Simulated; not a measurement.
# WO2 monolayer (2H): modes against biaxial strain in the plane of the sheet, part 2 of 2

Wanted: the shifts of the zone-centre modes of WO2 monolayer (2H) with strain.

DFT LDA, scalar-relativistic, plane waves, PAW; PAW set soft_1.

So far. Step 3 (Tight relaxation): The largest force component left is 0.0032 meV/Å, within the tolerances set.

## 4. Zone-centre response at rest

The force constants come from the linear response of the density to a displacement.

The modes at rest are the reference of the series.

input.yaml

```yaml
crystal:
  lattice:
    - [2.7927259918, 0.0, 0.0]
    - [-1.3963629959, 2.4185716547, 0.0]
    - [0.0, 0.0, 28.7]
  atoms:
    - { symbol: W, position: [0.3333333333, 0.6666666667, 0.3484320557] }
    - { symbol: O, position: [0.6666666667, 0.3333333333, 0.3908042388] }
    - { symbol: O, position: [0.6666666667, 0.3333333333, 0.3060598727] }
  periodic: [true, true, false]
kpoints:
  mp_grid: { grid: [12, 12, 1] }
hamiltonian:
  xc: lda
  pseudopotentials: { kind: paw, paw: { folder: soft_1 }, xc_functional: pbe }
scf:
  occupations: { method: fixed }
output:
  eigenvalues: true
phonons:
  method: dfpt
```

Command:

```bash
> dft run input.yaml --threads 4 --pin off --max-ram 16384MiB --backend cpu --events-out ev --progress --plain --runs-dir out
```

Numbers of over 12 decimals in the logs are rounded to 6 here.

Output:

```text
Warning: crystal.symmetry: narrowed to the stabiliser of the run's FFT grids — unitary ops 12 → 6. A phonons.method: dfpt run fills in the rows of the dynamical matrix that it does not solve by its symmetry operations, which is exact only for operations that map its FFT grids onto themselves: filled in by any other, the frequencies could depend on the order in which like atoms are typed, or, by more than the grids' own error, on where the crystal sits among the grids' points. Excluded: 6 operations. The run can therefore solve more perturbations, solve them on more k-points, or both, and cost more. [rest of the remark cut]
[...]
Crystal: 3 atoms, lattice volume = 193.852 Å³
Basis set: ecut = 420 eV, 3827 PW (Γ), exchange–correlation on 40×40×384 points (8 copies of the dense FFT grid, shifted against one another)
Bands: 17, of which v1, the nominal top of the filled ones, is band 13 counted from 1 (12 counted from 0)
Symmetry: 12 space group operations
k-points: 43 of 144 (irreducible under 2 space group operations, time reversal used)
[...]
SCF iter   1: F=—  HF=-11244.330778 eV  |F-HF|=—  |Δ(HF+E_count)|=         —  Δρ=6.69e-2  dr2=9.05e0  ethr=3.10e-3  ⟨swp⟩=7.7  Hψ=5113  notcnv=0  defer=69
[...]
SCF iter  11: F=-11242.164765 eV  HF=-11242.164765 eV  |F-HF|=3.09e-11  |Δ(HF+E_count)|=  1.82e-12  Δρ=9.52e-8  dr2=1.44e-11  ethr=1.00e-12  ⟨swp⟩=20.3  Hψ=7749  notcnv=0
SCF 1 converged in 11 iterations: F = -11242.164765 eV  dr2 = 1.44e-11
[...]
DFPT response loops at Γ: preconditioner auto → none (the input reference at scf.mixing.eps_inf says where Resta's filter doesn't serve); β = 0.50; Broyden in place of MSR1
SCF converged after 11 iterations
Free energy (F): -11242.164765 eV
[...]
Internal energy: -11242.164765 eV  (E = F + TS)
E sigma→0 (E₀):  -11242.164765 eV
Fermi energy:    -6.552356 eV
[...]
--- Band table (eV; the first three rows and the last of 43) ---
  k-point 0: bands = [... 9 lower, -11.2803, -11.2803, -10.2750, -6.5524, -4.5582, -4.5582, -3.5561, -3.5561]
  k-point 1: bands = [... 9 lower, -11.5737, -11.4254, -10.0855, -6.7967, -4.5264, -4.4244, -3.6821, -3.3540]
  k-point 2: bands = [... 9 lower, -12.0896, -11.7891, -9.9084, -7.4771, -4.3976, -4.0628, -3.7767, -2.8387]
  k-point 42: bands = [... 9 lower, -11.7494, -11.5323, -10.1391, -8.8029, -4.1700, -2.4331, -2.2797, -1.3772]
--- Phonons (Γ-DFPT): 6 representative perturbations + reference, on 43 of 144 k-points (Σ response iterations 28) ---
  ASR residual: 1.427e-4 → 0.000e0 eV/Å²; symmetrization residual: 6.456e-6 eV/Å²
  The last average, over the group as it would stand without the narrowing to the FFT grids, took up to 4.328e-7 eV/Å² of the zone centre's force constants
  ASR residual per site (eV/Å²): 3.30e-5 1.43e-4 1.42e-4
  Γ frequencies (cm⁻¹): 0.00 0.00 0.00 501.96 501.96 510.50 510.50 721.22 729.40
  non-analytic LO–TO correction: not included (Born effective charges unavailable; polar crystals: no LO–TO splitting at Γ)
```

The job ended after 23 s (4 threads of Arm Neoverse V2, shared host; peak memory 0.73 GiB).

In the SCF lines HF is the Harris–Foulkes energy and dr2 the Hartree energy of the density residual, in eV; the loop may stop once dr2 is under the threshold and the program's other checks hold. Hψ counts applications of the Hamiltonian.

This step gave:

- sum-rule residual before enforcement: 1.43e-4 eV/Å²
- point group: -6m2
- highest optical mode at the zone centre (no LO-TO term): 729.4 cm⁻¹
- lowest optical zone-centre mode: 502.0 cm⁻¹

Without the LO-TO term. Patterns of degenerate modes are one choice out of their space. Modes at Γ, with each element's share of the kinetic energy:

```csv
mode,frequency (cm⁻¹),symmetry,W %,O %
1,0.0,acoustic,85,15
2,0.0,acoustic,85,15
3,0.0,acoustic,85,15
4,502.0,E'',0,100
5,502.0,E'',0,100
6,510.5,E',15,85
7,510.5,E',15,85
8,721.2,A2'',15,85
9,729.4,A1',0,100
```

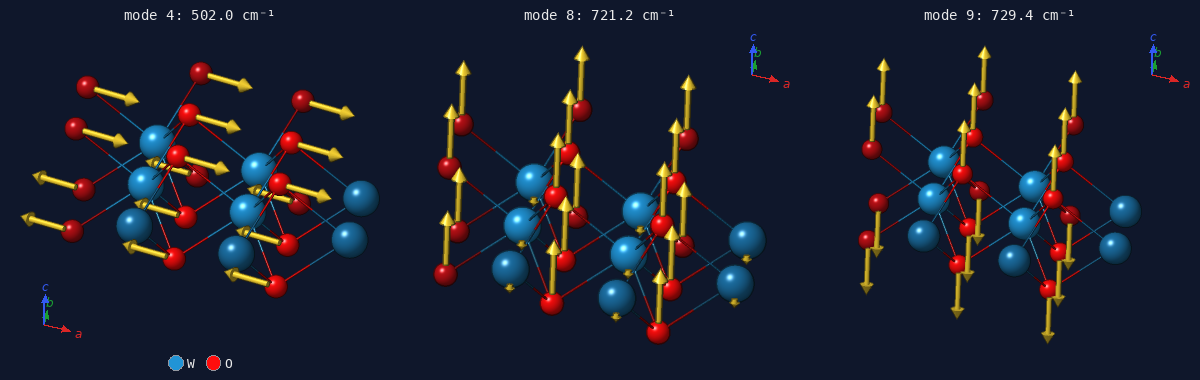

Displacement patterns of modes 4, 8 and 9 at Γ; arrows are exaggerated. 2×2×1 cells are drawn. Some periodic images of atoms are drawn too.

Before it was imposed, the acoustic sum rule was missed by 1.4e-4 eV/Å². Small misses are needed for a sound result but don't prove that mesh and cutoff are converged. The lowest optical mode is real, 502 cm⁻¹.

## 5. A member of the series: biaxial strain of +5 % in the plane of the sheet

The cell takes a biaxial strain of +5 % in the plane of the sheet. The cell is held, and the atoms relax in it.

input.yaml, the sections that differ from step 4:

```yaml
crystal:
  lattice:
    - [2.9323622913, 0.0, 0.0]
    - [-1.4661811456, 2.5395002374, 0.0]
    - [0.0, 0.0, 28.7]
  atoms:
    - { symbol: W, position: [0.3333333333, 0.6666666667, 0.3484320557] }
    - { symbol: O, position: [0.6666666667, 0.3333333333, 0.3897936974] }
    - { symbol: O, position: [0.6666666667, 0.3333333333, 0.3070704141] }
  periodic: [true, true, false]
scf:
  occupations: { method: gaussian, width: 0.02 }
output:
  forces: true
  stress: true
  eigenvalues: true
relax:
  adjacent_minimum: "off"
  f_tol: 0.001
  max_steps: 60
# kpoints, hamiltonian: as in step 4
# phonons: removed
```

Output:

```text
[...]
--- Relaxed structure (4 steps of the walk, 4 accepted, 0 SCFs on fresh bases) ---
  F+E_penalty+E_count = -11241.80500601 eV   max|allowed force component| = 2.506e-4 eV/Å
  cell:  # Å, volume = 213.7213 Å³
    - [2.932362, -2.886745723263826e-11, 0.0]
    - [-1.466181, 2.539500, 0.0]
    - [0.0, 0.0, 28.7]
  atoms:
    - { symbol: W, position: [0.333333, 0.666667, 0.348432] }
    - { symbol: O, position: [0.666667, 0.333333, 0.389575] }
    - { symbol: O, position: [0.666667, 0.333333, 0.307289] }
[key lines of the parts left out:]
SCF converged after 4 iterations
Free energy (F): -11241.805006 eV
Fermi energy:    -5.977413 eV
P = ½ c Tr σ = -15.3580 N/m
```

It took 7.1 s on 4 threads; peak memory 0.44 GiB; 27 s of CPU time.

Relaxation path:

```csv
step,energy less that of the first step (eV),largest force component (eV/Å)
1,0.0000,0.1856
2,-0.0010,0.0640
3,-0.0012,0.0003
4,-0.0012,0.0003
```

Forces are held to the 12 operations that the run works with; a distortion that breaks them can't arise in this run.

The relaxed structure:

```xyz
3
Lattice="2.9324 0.0000 0.0000 -1.4662 2.5395 0.0000 0.0000 0.0000 28.7000" Properties=species:S:1:pos:R:3
W     0.0000    1.6930   10.0000
O     1.4662    0.8465   11.1808
O     1.4662    0.8465    8.8192
```

Numbers from this step:

```yaml
gap_on_the_k_mesh: 0.2760 eV
area_per_atom: 2.482 Å²
```

The largest force component left is 0.25 meV/Å.

## 6. Zone-centre modes of the member: biaxial strain of +5 % in the plane of the sheet

The zone-centre modes follow for biaxial strain of +5 % in the plane of the sheet.

input.yaml, the sections that differ from step 5:

```yaml
crystal:
  lattice:
    - [2.9323622913, 0.0, 0.0]
    - [-1.4661811456, 2.5395002374, 0.0]
    - [0.0, 0.0, 28.7]
  atoms:
    - { symbol: W, position: [0.3333333333, 0.6666666667, 0.3484320557] }
    - { symbol: O, position: [0.6666666667, 0.3333333333, 0.3895753951] }
    - { symbol: O, position: [0.6666666667, 0.3333333333, 0.3072887164] }
  periodic: [true, true, false]
scf:
  occupations: { method: fixed }
output:
  eigenvalues: true
phonons:
  method: dfpt
# kpoints, hamiltonian: as in step 5
# relax: removed
```

Output:

```text
[...]
Crystal: 3 atoms, lattice volume = 213.721 Å³
Basis set: ecut = 420 eV, 4127 PW (Γ), exchange–correlation on 40×40×384 points (8 copies of the dense FFT grid, shifted against one another)
Bands: 17, of which v1, the nominal top of the filled ones, is band 13 counted from 1 (12 counted from 0)
Symmetry: 12 space group operations
k-points: 43 of 144 (irreducible under 2 space group operations, time reversal used)
[...]
SCF iter   1: F=—  HF=-11244.307128 eV  |F-HF|=—  |Δ(HF+E_count)|=         —  Δρ=6.66e-2  dr2=1.06e1  ethr=3.10e-3  ⟨swp⟩=7.5  Hψ=4955  notcnv=0  defer=70
[...]
SCF iter  12: F=-11241.804975 eV  HF=-11241.804975 eV  |F-HF|=3.09e-11  |Δ(HF+E_count)|=  1.09e-11  Δρ=1.25e-7  dr2=1.73e-11  ethr=1.00e-12  ⟨swp⟩=19.1  Hψ=7103  notcnv=0
SCF 1 converged in 12 iterations: F = -11241.804975 eV  dr2 = 1.73e-11
[...]
SCF converged after 12 iterations
Free energy (F): -11241.804975 eV
[...]
Internal energy: -11241.804975 eV  (E = F + TS)
E sigma→0 (E₀):  -11241.804975 eV
Fermi energy:    -6.114926 eV
[...]
--- Band table (eV; the first three rows and the last of 43) ---
  k-point 0: bands = [... 9 lower, -11.3070, -11.3070, -9.7269, -6.1149, -4.4561, -4.4561, -4.3777, -4.0452]
  k-point 1: bands = [... 9 lower, -11.4681, -11.4299, -9.6307, -6.4059, -4.4485, -4.2859, -4.1644, -3.9565]
  k-point 2: bands = [... 9 lower, -11.8169, -11.7393, -9.5092, -7.1148, -4.4045, -4.2744, -3.9358, -3.3882]
  k-point 42: bands = [... 9 lower, -11.4866, -11.4210, -9.7042, -8.5971, -4.8133, -3.3008, -2.9300, -1.7432]
[...]
ASR residual: 6.574e-5 → 0.000e0 eV/Å²; symmetrization residual: 5.281e-6 eV/Å²
[...]
ASR residual per site (eV/Å²): 6.57e-5 3.59e-5 3.61e-5
  Γ frequencies (cm⁻¹): 0.00 0.00 0.00 436.24 436.24 440.39 440.39 643.73 713.54
[...]
```

Elapsed: 24 s, on 4 threads; peak memory 0.77 GiB; 92 s of CPU time.

Numbers from this step:

```yaml
sum_rule_residual_before_enforcement: 6.57e-5 eV/Å²
highest_optical_mode_at_the_zone_centre_no_lo_to_term: 713.5 cm⁻¹
lowest_optical_zone_centre_mode: 436.2 cm⁻¹
```

Without the LO-TO term. Patterns of degenerate modes are one choice out of their space. Modes at Γ, with each element's share of the kinetic energy:

```csv
mode,frequency (cm⁻¹),symmetry,W %,O %
1,0.0,acoustic,85,15
2,0.0,acoustic,85,15
3,0.0,acoustic,85,15
4,436.2,E',15,85
5,436.2,E',15,85
6,440.4,E'',0,100
7,440.4,E'',0,100
8,643.7,A2'',15,85
9,713.5,A1',0,100
```

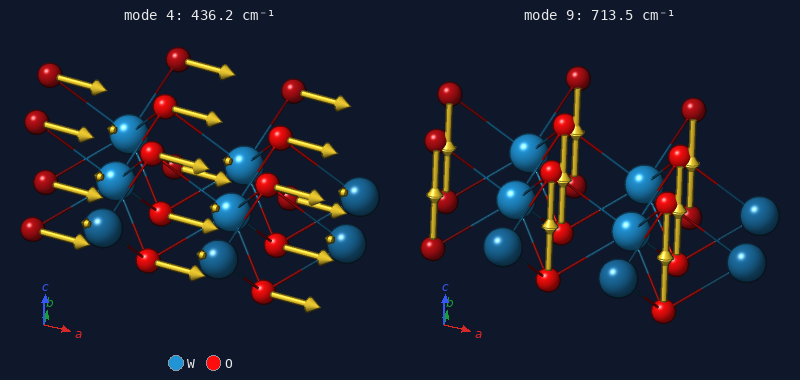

Displacement patterns of modes 4 and 9 at Γ; arrows are exaggerated. 2×2×1 cells are drawn. Some periodic images of atoms are drawn too.

The lowest optical mode is real, 436 cm⁻¹, and the highest lies at 713.5 cm⁻¹.

Between step 4 and this run (strain 5 %) the value for the highest optical mode at the zone centre (no LO-TO term) moves from 729 cm⁻¹ to 714 cm⁻¹ (-2 %).

## 7. A member of the series: biaxial strain of -3 % in the plane of the sheet

The cell takes a biaxial strain of -3 % in the plane of the sheet. The cell is held, and the atoms relax in it.

input.yaml, the sections that differ from step 6:

```yaml
crystal:
  lattice:
    - [2.708944212, 0.0, 0.0]
    - [-1.354472106, 2.346014505, 0.0]
    - [0.0, 0.0, 28.7]
  atoms:
    - { symbol: W, position: [0.3333333333, 0.6666666667, 0.3484320557] }
    - { symbol: O, position: [0.6666666667, 0.3333333333, 0.3913945744] }
    - { symbol: O, position: [0.6666666667, 0.3333333333, 0.3054695371] }
  periodic: [true, true, false]
scf:
  occupations: { method: gaussian, width: 0.02 }
output:
  forces: true
  stress: true
  eigenvalues: true
relax:
  adjacent_minimum: "off"
  f_tol: 0.001
  max_steps: 60
# kpoints, hamiltonian: as in step 6
# phonons: removed
```

Output:

```text
[...]
Crystal: 3 atoms, lattice volume = 182.395 Å³
Basis set: ecut = 420 eV, 3605 PW (Γ)
Bands: 17, of which v1, the nominal top of the filled ones, is band 13 counted from 1 (12 counted from 0)
Symmetry: 12 space group operations
[...]
k-points: 19 of 144 (time reversal used)
[...]
--- Relaxed structure (5 steps of the walk, 5 accepted, 0 SCFs on fresh bases) ---
  F+E_penalty+E_count = -11242.01035827 eV   max|allowed force component| = 2.522e-5 eV/Å
  cell:  # Å, volume = 182.3949 Å³
    - [2.708944, 0.0, 0.0]
    - [-1.354472, 2.346015, 0.0]
    - [0.0, 0.0, 28.7]
  atoms:
    - { symbol: W, position: [0.333333, 0.666667, 0.348432] }
    - { symbol: O, position: [0.666667, 0.333333, 0.391711] }
    - { symbol: O, position: [0.666667, 0.333333, 0.305153] }
[key lines of the parts left out:]
SCF converged after 2 iterations
Free energy (F): -11242.010358 eV
Fermi energy:    -5.833541 eV
P = ½ c Tr σ = 13.0051 N/m
```

Run time: 6.9 s. Hardware: 4 threads; peak memory 0.42 GiB.

Relaxation path:

```csv
step,energy less that of the first step (eV),largest force component (eV/Å)
1,0.0000,0.2965
2,-0.0027,0.0111
3,-0.0027,0.0109
4,-0.0027,0.0000
5,-0.0027,0.0000
```

Forces are held to the 12 operations that the run works with; a distortion that breaks them can't arise in this run.

The relaxed structure:

```xyz
3
Lattice="2.7089 0.0000 0.0000 -1.3545 2.3460 0.0000 0.0000 0.0000 28.7000" Properties=species:S:1:pos:R:3
W     0.0000    1.5640   10.0000
O     1.3545    0.7820   11.2421
O     1.3545    0.7820    8.7579
```

This step gave:

```
gap on the k-mesh : 2.284 eV
area per atom     : 2.118 Å²
```

The largest force component left is 0.025 meV/Å.

## 8. Zone-centre modes of the member: biaxial strain of -3 % in the plane of the sheet

The zone-centre modes follow for biaxial strain of -3 % in the plane of the sheet.

input.yaml, the sections that differ from step 7:

```yaml
crystal:
  lattice:
    - [2.708944212, 0.0, 0.0]
    - [-1.354472106, 2.346014505, 0.0]
    - [0.0, 0.0, 28.7]
  atoms:
    - { symbol: W, position: [0.3333333333, 0.6666666667, 0.3484320557] }
    - { symbol: O, position: [0.6666666667, 0.3333333333, 0.3917114154] }
    - { symbol: O, position: [0.6666666667, 0.3333333333, 0.3051526961] }
  periodic: [true, true, false]
scf:
  occupations: { method: fixed }
output:
  eigenvalues: true
phonons:
  method: dfpt
# kpoints, hamiltonian: as in step 7
# relax: removed
```

Output:

```text
[...]
Crystal: 3 atoms, lattice volume = 182.395 Å³
Basis set: ecut = 420 eV, 3605 PW (Γ), exchange–correlation on 40×40×384 points (8 copies of the dense FFT grid, shifted against one another)
Bands: 17, of which v1, the nominal top of the filled ones, is band 13 counted from 1 (12 counted from 0)
Symmetry: 12 space group operations
[...]
k-point 2: bands = [... 9 lower, -12.1228, -11.7335, -10.0926, -7.7861, -4.4569, -4.3137, -3.4637, -2.5011]
  k-point 42: bands = [... 9 lower, -11.9830, -11.5503, -10.3603, -8.9426, -3.9148, -1.8937, -1.8077, -1.2934]
[...]
ASR residual: 1.778e-4 → 0.000e0 eV/Å²; symmetrization residual: 1.091e-5 eV/Å²
[...]
ASR residual per site (eV/Å²): 1.78e-4 7.42e-5 7.19e-5
  Γ frequencies (cm⁻¹): 0.00 0.00 0.00 529.76 529.76 546.68 546.68 739.43 765.44
[...]
[key lines of the parts left out:]
SCF converged after 10 iterations
Free energy (F): -11242.010325 eV
Fermi energy:    -6.975312 eV
```

Run time: 22 s. Hardware: 4 threads; peak memory 0.7 GiB.

Numbers from this step:

```
sum-rule residual before enforcement                    : 1.78e-4 eV/Å²
highest optical mode at the zone centre (no LO-TO term) : 765.4 cm⁻¹
lowest optical zone-centre mode                         : 529.8 cm⁻¹
```

Without the LO-TO term. Patterns of degenerate modes are one choice out of their space. The modes at Γ (shares of kinetic energy by element, %):

```csv
mode,frequency (cm⁻¹),symmetry,W %,O %
1,0.0,acoustic,85,15
2,0.0,acoustic,85,15
3,0.0,acoustic,85,15
4,529.8,E'',0,100
5,529.8,E'',0,100
6,546.7,E',15,85
7,546.7,E',15,85
8,739.4,A1',0,100
9,765.4,A2'',15,85
```

The lowest optical mode is real, 530 cm⁻¹, and the highest lies at 765.4 cm⁻¹.

Between step 4 and this run (strain -3 %) the value for the highest optical mode at the zone centre (no LO-TO term) moves from 729 cm⁻¹ to 765 cm⁻¹ (+5 %).

## 9. All members side by side

The members are set side by side, also those not shown above.

Energies are extrapolated to zero smearing, and E0 is that at rest; the cell is clamped and the atoms are relaxed. State of the crystal along the series:

```csv
strain (%),E - E0 (meV/atom),gap on mesh (eV)
-3,51.48,2.284
-2,22.41,2.015
-1,5.476,1.7
0,0,1.409
1,5.241,1.14
2,20.51,0.893
3,45.15,0.6675
4,78.45,0.462
5,119.9,0.276
```

Optical modes are counted from below at rest and tracked from member to member by their patterns, and modes that stay within 0.3 cm⁻¹ of each other stand once; labels, where given, are those at rest; the cell is clamped and the atoms are relaxed. Optical modes along the series:

```csv
strain (%),optical mode 1 E'' (cm⁻¹),optical mode 2 E' (cm⁻¹),optical mode 3 A2'' (cm⁻¹),optical mode 4 A1' (cm⁻¹)
-3,529.8,546.7,765.4,739.4
-2,521.3,535.5,751,736
-1,512.1,523.4,736.3,732.7
0,502,510.5,721.2,729.4
1,491.1,496.9,705.9,726.1
2,479.4,482.6,690.5,722.9
3,467.1,467.7,674.9,719.8
4,454.1,452.2,659.3,716.6
5,440.4,436.2,643.7,713.5
```

Value and slope at zero strain of a cubic (a lower polynomial where under five rows exist) through the rows within 2 % of rest. Slopes at rest:

```csv
mode,frequency (cm⁻¹),shift per percent of strain (cm⁻¹)
optical mode 1 E'',502,-10.5
optical mode 2 E',510.5,-13.24
optical mode 3 A2'',721.2,-15.18
optical mode 4 A1',729.4,-3.29
```

## 10. Summary of results

| Property | Result |
| --- | --- |
| members | 9 |
| highest optical mode at the zone centre (no LO-TO term), at rest | 729.4 cm⁻¹ |
| optical mode 1 E'', shift per percent | -10.50 cm⁻¹ |
| optical mode 2 E', shift per percent | -13.24 cm⁻¹ |
| optical mode 3 A2'', shift per percent | -15.18 cm⁻¹ |
| optical mode 4 A1', shift per percent | -3.29 cm⁻¹ |

What this shows: The fastest shift in the table of slopes is -15.2 cm⁻¹ for each percent (optical mode 3 A2''). These are harmonic frequencies at zero temperature: anharmonic shifts, linewidths and thermal expansion are left out. Spin-orbit coupling is left out, which can matter for the heavy elements here. The starting cell was built on a prototype and not taken from a measurement. The PAW files were made for PBE; the program adapts parts of them to the functional of the run, but their partial waves stay those of PBE, an approximation that was not tested in this session. Only the zone centre was solved, so an instability at another wavevector cannot show here. In a sheet the LO-TO splitting vanishes at the zone centre, so no such term is missing here.

[Logs are printed without paths, hosts, clocks, repeated set-up lines and the standing remarks that a program may print on its own settings, such as how far it seeks lower states.]

[Hosts, paths, dates, database ids (printed as entryN), source tags and the programs' standing remarks are cut or masked in the printed files.]
